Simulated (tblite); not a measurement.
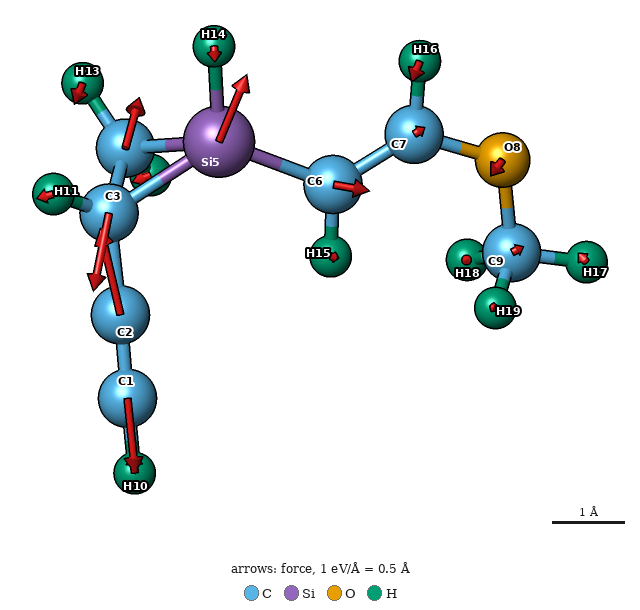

Starting geometry of C7H10OSi with the computed forces as red arrows. The picture is a ball-and-stick view, seen at a tilt.

Level of theory: GFN2-xTB geometry optimisation, gas phase in tblite. 

**Is this structure relaxed? If not, where do the atoms go?**

It isn't relaxed: the largest force vector, on a C atom, is 2.56 eV/Å. The final displacements have little in common with the starting forces (cosine between the two patterns 0.15). Over 92 geometry steps the energy falls by 0.440 eV. The atom that moves furthest after the best rigid fit is an H atom (0.45 Å). By element the largest moves are H 0.45 Å, Si 0.34 Å, C 0.20 Å, O 0.18 Å. Some distances before and after: C–Si 1.847 → 1.911 Å, C–C 1.484 → 1.542 Å, C–Si 1.817 → 1.853 Å, C–C 1.452 → 1.419 Å. Among the angles between lasting bonds that change: C–Si–H 108.3° → 117.8°, C–Si–C 110.5° → 118.5°, Si–C–H 113.0° → 120.8°. The run took 1.3 s on 1 thread of Arm Neoverse N1, on a shared host.
